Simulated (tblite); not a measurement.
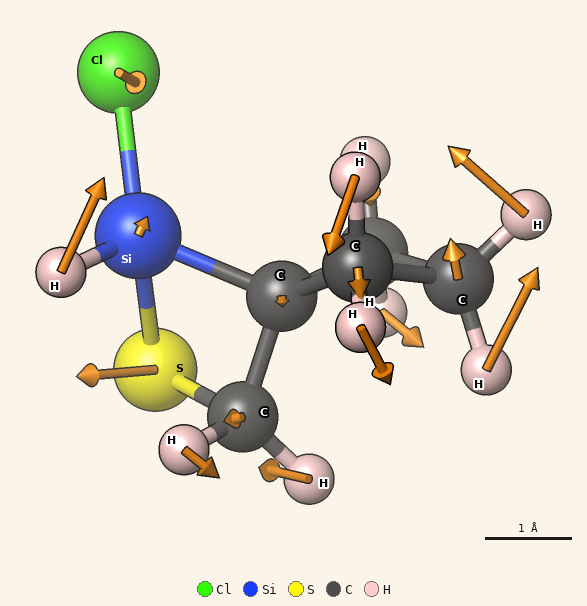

A relaxation of C$_{5}$H$_{9}$ClSSi. The starting structure is drawn; orange arrows show the displacements, at their true length. The two geometries are superimposed by the best rigid fit.

A ball-and-stick model, seen face on.

These are results of GFN2-xTB geometry optimisation, gas phase (tblite 0.8.0), not measurements. 

What happened in the run?

The energy falls by 128.8 kJ/mol in 142 geometry steps. The largest move after the best rigid fit is that of an H atom, 1.38 Å. Largest moves by element: H 1.38 Å, S 1.24 Å, Cl 0.71 Å, C 0.52 Å, Si 0.26 Å. Near-neighbour distances that change, for instance: C–S 2.306 → 2.640 Å, C–Si 1.824 → 1.909 Å, C–C 1.482 → 1.540 Å, Cl–Si 2.060 → 2.008 Å. Bond angles that change, for instance: S–C–C 88.2° → 102.6°, S–Si–C 70.5° → 80.8°, C–C–H 107.7° → 116.7°. Among other motions, torsion angles change about C–C by about 45°, C–C by about 45°, C–C by about 45°.

The GFN2-xTB geometry optimisation behind this (17 atoms in its input) took 2.5 s of wall time on one thread of Arm Neoverse N1, with a peak memory of 0.18 GiB. The host was shared, so the time is rough.
